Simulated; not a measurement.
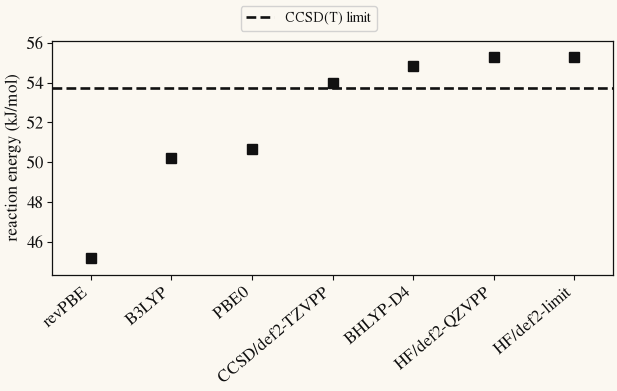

Electronic reaction energy of SnNH₄OCl ([NH2][SnH]([OH])[Cl]) + YHOF₂ ([OH][Y]([F])[F]) → SnH₃O₂Cl ([OH][SnH]([OH])[Cl]) + YNH₂F₂ ([NH2][Y]([F])[F]) (SMILES in brackets) at several levels (functionals in def2-TZVPP unless a basis is named), isolated molecules at PBE0-D4 triple-zeta geometries, minima by their frequencies, no zero-point or thermal terms. The line is frozen-core CCSD(T) at the basis limit (MP2 extrapolated from triple and quadruple zeta, plus CCSD(T) less MP2 in a smaller set). No dispersion term is added to revPBE, B3LYP and PBE0. The distance of CCSD/def2-TZVPP to the limit includes basis error. Core potentials past Kr.

Q: What do zero-point energy and temperature add?

A: Zero-point change −0.5 kJ/mol; at 298.15 K and 1 bar the CCSD(T) limit plus thermal terms gives an enthalpy of reaction of 52.8 and a free energy of 53.9 kJ/mol (harmonic PBE0-D4 modes, ideal gas).

Q: Give the values.

A:
```tsv
level	kJ/mol	less CCSD(T) limit
revPBE	45.2	−8.6
B3LYP	50.2	−3.5
PBE0	50.7	−3.0
CCSD/def2-TZVPP	54.0	0.3
BHLYP-D4	54.8	1.1
HF/def2-QZVPP	55.3	1.6
HF/def2-limit	55.3	1.6
CCSD(T) limit	53.7	0.0
```

Caveats: outer-core shells are correlated without core-valence functions, which makes the correlated values less sure; spin-orbit coupling is left out, and with Sn it can shift these values.
